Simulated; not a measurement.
# Pair distribution of amorphous Ga₂O₃

Amorphous Ga₂O₃ at 5.30 g/cm³. The cell comes from a melt at 4500 K, run with the pair potential of Pedone and co-workers (2006) and cooled to 300 K at 100 K/ps; then Ga took the place of Fe. After that the atoms were relaxed with PBE in the fixed cell. At this density PBE finds a pressure of −4.6 GPa: the cell would rather shrink. g(r) compares the number of pairs at each distance with that of a uniform spread of atoms, here smoothed by 0.07 Å.

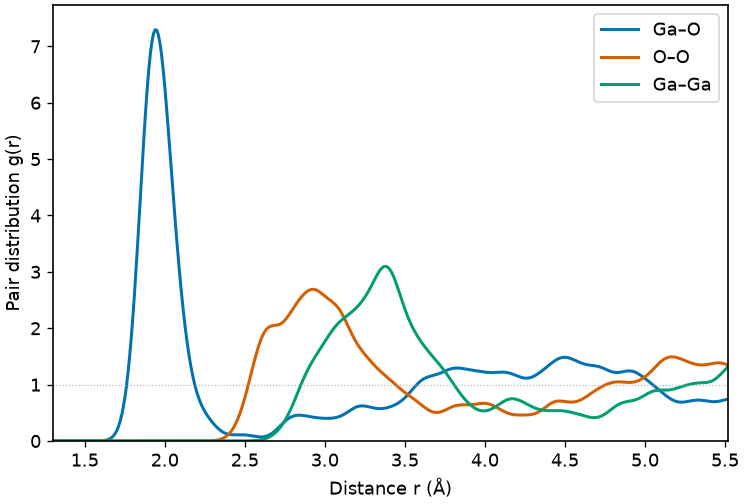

g(r) of Ga–O peaks at 1.9 Å. Counted to 2.6 Å, a Ga atom has 4.9 O neighbours on average, and 0.1 Å less makes that 4.8. Beyond 5.5 Å, half the width of the box, the cell's own copies would show.

Unless a measurement is named, the values are calculated.

Cost of the run (relaxation of atoms, PBE, Ga2O3, 115 atoms, k-mesh 1×1×1, cutoff 420 eV): 3.8 min of wall time on 4 threads of Intel Xeon 6975P-C (Granite Rapids), shared host.
